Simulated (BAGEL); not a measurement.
# [C2H7N2]+ (SMILES N=CC[NH3+]): B3LYP/6-31G(d) (density fitting with qzvpp-jkfit, spherical functions)

What is the energy change on altering one bond length of [C2H7N2]+ at B3LYP/6-31G* (density fitting with qzvpp-jkfit, spherical functions)? 

The calculation is run with BAGEL 1.2.2.

## Step 1: The system as given

The species is [C2H7N2]+ (11 atoms), typed as a singlet with charge +1. As SMILES, `N=CC[NH3+]`. The shape is that of a GFN2-xTB optimisation.

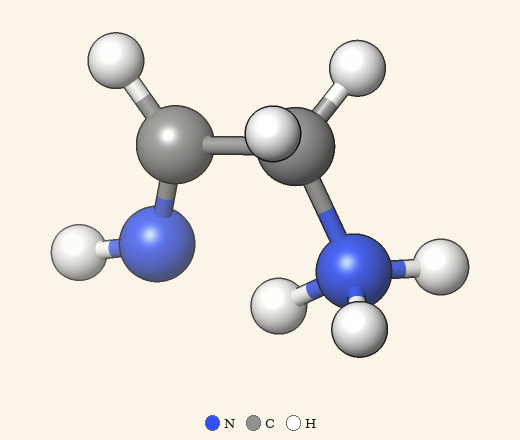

Viewed from a chosen angle; nitrogen blue, carbon grey, hydrogen white.

## Step 2: A single-point energy at B3LYP/6-31G(d) (density fitting with qzvpp-jkfit, spherical functions)

Input file input.json:

```json
{ "bagel" : [

{
  "title" : "molecule",
  "basis" : "6-31gs.json",
  "df_basis" : "qzvpp-jkfit",
  "angstrom" : true,
  "geometry" : [
    { "atom" : "N", "xyz" : [   -1.326940,    0.755510,    0.119530 ] },
    { "atom" : "C", "xyz" : [   -0.211900,    1.051770,   -0.374770 ] },
    { "atom" : "C", "xyz" : [    0.823580,   -0.040420,   -0.258810 ] },
    { "atom" : "N", "xyz" : [    0.138840,   -1.147390,    0.441340 ] },
    { "atom" : "H", "xyz" : [   -2.092090,    1.417390,    0.094900 ] },
    { "atom" : "H", "xyz" : [    0.075280,    1.979070,   -0.859020 ] },
    { "atom" : "H", "xyz" : [    1.690530,    0.323080,    0.296560 ] },
    { "atom" : "H", "xyz" : [    1.166590,   -0.334530,   -1.252920 ] },
    { "atom" : "H", "xyz" : [    0.056600,   -2.002370,   -0.109400 ] },
    { "atom" : "H", "xyz" : [    0.535810,   -1.371340,    1.354380 ] },
    { "atom" : "H", "xyz" : [   -0.856310,   -0.630760,    0.548210 ] }
  ]
},
{
  "title" : "ks",
  "xc_func" : "b3lyp",
  "charge" : 1
},
{
  "title" : "print",
  "file" : "orbitals.molden",
  "orbitals" : true
}

]}
```

The basis set 6-31G* is read from a file made from the Basis Set Exchange's data (not shown).

Command:

```bash
BAGEL_NUM_THREADS=1 BAGEL input.json > input.out
```

What it wrote:

```text
* using 1 threads per process

  ===============================================================
  ===============================================================

  *** Geometry ***

  { "atom" : "N", "xyz" : [     -2.507553,      1.427707,      0.225879 ] },
  { "atom" : "C", "xyz" : [     -0.400433,      1.987557,     -0.708213 ] },
  { "atom" : "C", "xyz" : [      1.556341,     -0.076383,     -0.489080 ] },
  { "atom" : "N", "xyz" : [      0.262370,     -2.168253,      0.834012 ] },
  { "atom" : "H", "xyz" : [     -3.953477,      2.678479,      0.179335 ] },
  { "atom" : "H", "xyz" : [      0.142259,      3.739900,     -1.623313 ] },
  { "atom" : "H", "xyz" : [      3.194639,      0.610533,      0.560417 ] },
  { "atom" : "H", "xyz" : [      2.204536,     -0.632170,     -2.367676 ] },
  { "atom" : "H", "xyz" : [      0.106958,     -3.783931,     -0.206736 ] },
  { "atom" : "H", "xyz" : [      1.012534,     -2.591457,      2.559407 ] },
  { "atom" : "H", "xyz" : [     -1.618191,     -1.191964,      1.035967 ] },

  Number of auxiliary basis functions:      430

  Since a DF basis is specified, we compute 2- and 3-index integrals:
    o Being stored without compression. Storage requirement is 0.017 GB

  Number of basis functions:       70
  Number of electrons      :       33

    * METHOD: MOLECULE                             0.40

  *** Kohn-Sham DFT ***

    * Removing 21390 points whose weight is below 1.00e-10
    * Grid points: 142576

  === Nuclear Repulsion ===
   132.0659361563

       - DIIS with orbital gradients will be used.

  === KS iteration (b3lyp / 6-31gs.json) ===
      0       -164.10769380          0.16688179           0.77
      1       -162.66563357          0.14983216           0.70
      2       -170.32002260          0.18203609           0.73
      3       -186.31648790          0.09387365           0.75
      4       -188.26992422          0.06373641           0.68
      5       -189.21495374          0.03834131           0.64
      6       -189.39342312          0.02899350           0.73
      7       -189.63035840          0.00955448           0.75
      8       -189.65770363          0.00211499           0.76
      9       -189.65883492          0.00091852           0.75
     10       -189.65910356          0.00009565           0.70
     11       -189.65910453          0.00007983           0.76
     12       -189.65910654          0.00002098           0.74
     13       -189.65910664          0.00000996           0.76
     14       -189.65910667          0.00000114           0.63
     15       -189.65910667          0.00000081           0.78
     16       -189.65910667          0.00000028           0.75
     17       -189.65910667          0.00000009           0.76
     18       -189.65910667          0.00000003           0.71
     19       -189.65910667          0.00000004           0.76
     20       -189.65910667          0.00000000           0.72
    * SCF iteration converged.

    * Permanent dipole moment:
           (   -0.466606,     0.592532,    -0.100503) a.u.

    * METHOD: KS                                  17.34

    * METHOD: PRINT                                0.01

  ===============================================================
```

Wall time 18 s (1 thread of Intel Xeon at 2.50GHz (Skylake/Cascade Lake), shared host); peak memory 0.45 GiB.

## Step 3: The distorted shape at the same level

Input file dft.json:

```json
{ "bagel" : [

{
  "title" : "molecule",
  "basis" : "6-31gs.json",
  "df_basis" : "qzvpp-jkfit",
  "angstrom" : "true",
  "geometry" : [
    { "atom" : "N", "xyz" : [      -1.601362,       0.990810,       0.914858 ] },
    { "atom" : "C", "xyz" : [      -0.486322,       1.287070,       0.420558 ] },
    { "atom" : "C", "xyz" : [       0.549158,       0.194880,       0.536518 ] },
    { "atom" : "N", "xyz" : [      -0.135582,      -0.912090,       1.236668 ] },
    { "atom" : "H", "xyz" : [      -2.366512,       1.652690,       0.890228 ] },
    { "atom" : "H", "xyz" : [      -0.199142,       2.214370,      -0.063692 ] },
    { "atom" : "H", "xyz" : [       1.416108,       0.558380,       1.091888 ] },
    { "atom" : "H", "xyz" : [       1.166590,      -0.334530,      -1.252920 ] },
    { "atom" : "H", "xyz" : [      -0.217822,      -1.767070,       0.685928 ] },
    { "atom" : "H", "xyz" : [       0.261388,      -1.136040,       2.149708 ] },
    { "atom" : "H", "xyz" : [      -1.130732,      -0.395460,       1.343538 ] }
  ]
},

{ "title" : "ks", "xc_func" : "b3lyp", "charge" : 1 },

{ "title" : "print", "file" : "orbitals.molden", "orbitals" : "true" }

]}
```

The basis set 6-31G* is read from a file made from the Basis Set Exchange's data (not shown).

Command:

```bash
BAGEL_NUM_THREADS=1 BAGEL dft.json > dft.out
```

What it wrote:

```text
* using 1 threads per process

  ===============================================================
  ===============================================================

  *** Geometry ***

  { "atom" : "N", "xyz" : [     -3.026136,      1.872360,      1.728831 ] },
  { "atom" : "C", "xyz" : [     -0.919015,      2.432210,      0.794739 ] },
  { "atom" : "C", "xyz" : [      1.037758,      0.368270,      1.013872 ] },
  { "atom" : "N", "xyz" : [     -0.256213,     -1.723600,      2.336964 ] },
  { "atom" : "H", "xyz" : [     -4.472060,      3.123131,      1.682287 ] },
  { "atom" : "H", "xyz" : [     -0.376324,      4.184553,     -0.120360 ] },
  { "atom" : "H", "xyz" : [      2.676056,      1.055185,      2.063369 ] },
  { "atom" : "H", "xyz" : [      2.204536,     -0.632170,     -2.367676 ] },
  { "atom" : "H", "xyz" : [     -0.411624,     -3.339278,      1.296216 ] },
  { "atom" : "H", "xyz" : [      0.493952,     -2.146804,      4.062359 ] },
  { "atom" : "H", "xyz" : [     -2.136774,     -0.747311,      2.538919 ] },

  Number of auxiliary basis functions:      430

  Since a DF basis is specified, we compute 2- and 3-index integrals:
    o Being stored without compression. Storage requirement is 0.017 GB

  Number of basis functions:       70
  Number of electrons      :       33

    * METHOD: MOLECULE                             0.40

  *** Kohn-Sham DFT ***

    * Removing 20431 points whose weight is below 1.00e-10
    * Grid points: 143535

  === Nuclear Repulsion ===
   129.4733854290

       - DIIS with orbital gradients will be used.

  === KS iteration (b3lyp / 6-31gs.json) ===
      0       -163.73687652          0.16515561           0.85
      1       -161.49325139          0.14736191           0.67
      2       -167.17137085          0.17570587           0.74
      3       -184.84531566          0.10545815           0.67
      4       -186.78439233          0.08078877           0.58
      5       -188.72202014          0.04983056           0.70
      6       -188.69426741          0.04908958           0.82
      7       -189.30063168          0.02400633           0.77
      8       -189.47629215          0.00968159           0.84
      9       -189.51026197          0.00805359           0.72
     10       -189.53276763          0.00086389           0.76
     11       -189.53289983          0.00080518           0.71
     12       -189.53309659          0.00015263           0.62
     13       -189.53310406          0.00003956           0.69
     14       -189.53310443          0.00002021           0.87
     15       -189.53310452          0.00001014           0.90
     16       -189.53310452          0.00000807           0.68
     17       -189.53310455          0.00000176           0.76
     18       -189.53310455          0.00000039           0.69
     19       -189.53310455          0.00000014           0.68
     20       -189.53310455          0.00000006           0.62
     21       -189.53310455          0.00000002           0.65
     22       -189.53310455          0.00000001           0.76
    * SCF iteration converged.

    * Permanent dipole moment:
           (   -0.427323,     0.610125,    -0.133969) a.u.

    * METHOD: KS                                  18.69

    * METHOD: PRINT                                0.01

  ===============================================================
```

Wall time 20 s (1 thread of Intel Xeon at 2.50GHz (Skylake/Cascade Lake), shared host); peak memory 0.45 GiB.

## Step 4: Summary of results

At B3LYP/6-31G* (density fitting with qzvpp-jkfit, spherical functions):

| quantity | value |
| --- | --- |
| first shape: total energy | -189.65911 Eh |
| first shape: HOMO energy | -13.50 eV |
| first shape: LUMO energy | -5.69 eV |
| first shape: HOMO–LUMO gap | 7.81 eV |
| distorted shape: total energy | -189.53310 Eh |
| distorted shape: HOMO energy | -13.23 eV |
| distorted shape: LUMO energy | -7.77 eV |
| distorted shape: HOMO–LUMO gap | 5.46 eV |
| energy change with the C3–H8 bond stretched from 1.092 to 1.966 Å | 3.429 eV |

In words: One bond (distorted shape) is far stretched, which a spin-restricted single reference describes badly; a broken-symmetry solution may lie lower. With the C3–H8 bond stretched from 1.092 to 1.966 Å the energy rises by 3.43 eV (331 kJ/mol). The first shape isn't relaxed at this level, so the change isn't measured from a minimum. A restricted reference can't describe the breaking bond well at this length.
